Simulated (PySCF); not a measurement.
**C$_{8}$H$_{15}$Al: density, localisation and related maps**

The calculation's input:

```
{"job": {"kind": "nmr", "xc": "PBE0", "basis": "pcSseg-1"}, "charge": 0, "multiplicity": 1}
C     -2.987846    -0.697121    -0.103626
C     -2.757883     0.574242    -0.937287
C     -1.368383     1.067541    -0.534449
C     -0.574929    -0.229066    -0.274114
Al     0.947394     0.123421     0.989105
C      2.877650     0.221183     0.551654
C      3.452951    -0.718118    -0.494229
C      3.245073     0.710647    -0.840187
C     -1.618402    -1.065099     0.494903
H     -3.720478    -0.520925     0.683888
H     -3.366597    -1.504021    -0.731585
H     -2.762426     0.332077    -2.001547
H     -3.528577     1.324413    -0.760343
H     -0.911466     1.699192    -1.297994
H     -1.435836     1.646680     0.394067
H     -0.389962    -0.707850    -1.246065
H      0.479925     0.398988     2.440858
H      3.607078     0.509338     1.313354
H      2.793405    -1.447375    -0.948934
H      4.464465    -1.076102    -0.363519
H      4.109404     1.348870    -0.955436
H      2.439381     0.946275    -1.526009
H     -1.413982    -2.135092     0.432406
H     -1.591695    -0.782335     1.556110
```

Launched as:

```sh
OMP_NUM_THREADS=1 python probes_run.py task.json out
```

Geometry: GFN2-xTB.

The calculation used PySCF 2.14.0, PBE0/pcSseg-1, SCF density, gas phase, non-relativistic.

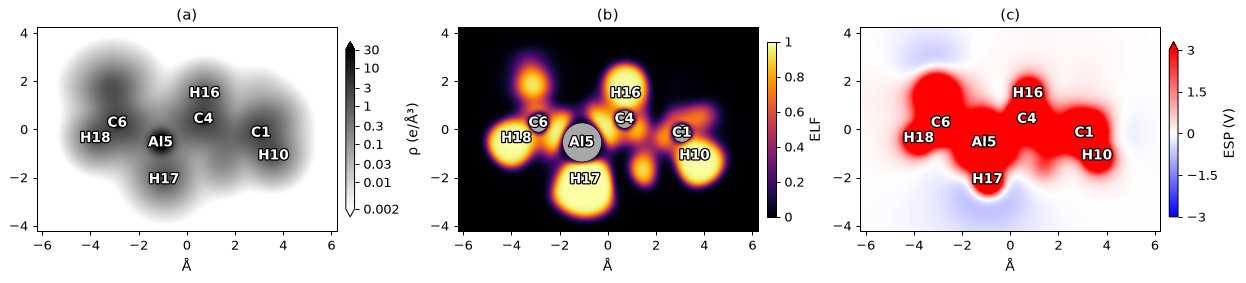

Figure 1. (a) electron density; (b) electron localisation function; (c) molecular electrostatic potential on the plane of atoms C6, Al5 and H17. Grey discs cover the atomic cores in the ELF map.

Question: Read the bonding off the picture.

Answer:
- The section cuts through C, Al and H sites.
- C–Al (1.98 Å): ρ is about 0.69 e/Å³ halfway; the ELF peaks at about 0.95 between the atoms (a polar covalent bond).
- C–H (1.09 Å): ρ at the midpoint is about 2 e/Å³; the ELF climbs to about 1 towards the hydrogen, as it does in any bond to H (an ordinary covalent bond to hydrogen).
- Al–H (1.55 Å): the density is about 0.57 e/Å³ at the midpoint; the ELF climbs to about 1 towards the hydrogen.
- In this plane, outside the dense part of the molecule, the potential is most negative (−0.7 V) near H17.

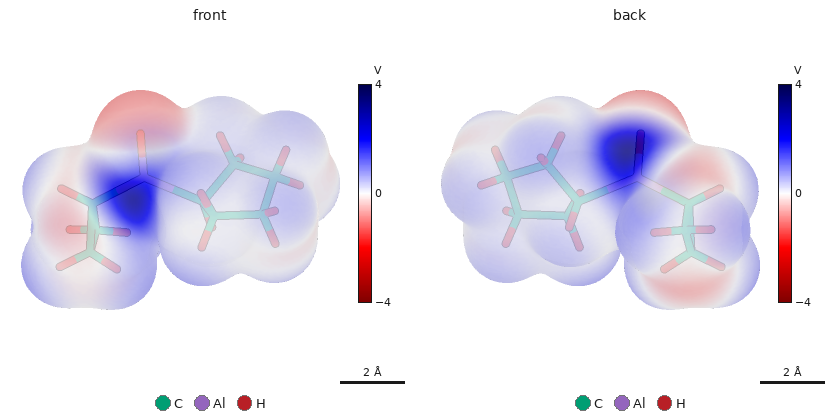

Figure 2. The molecular electrostatic potential painted on the density surface at 0.002 e/bohr³, seen from the front and from behind; the colour scale runs from red (negative) to blue (positive).

Question: Describe the electrostatic potential map.

Answer: The most negative region (about −0.7 V) lies over H17, the most positive (about +2.9 V) over Al5.

Question: What dipole moment does the calculation give?

Answer: Its dipole moment is 0.72 D.

Time and hardware: the PBE0/pcSseg-1 NMR shielding run behind this (24 atoms in its input) took 2 min of wall time on one thread of Arm Neoverse N1, with a peak memory of 1.1 GiB. The host was shared with other jobs, which can slow a run.
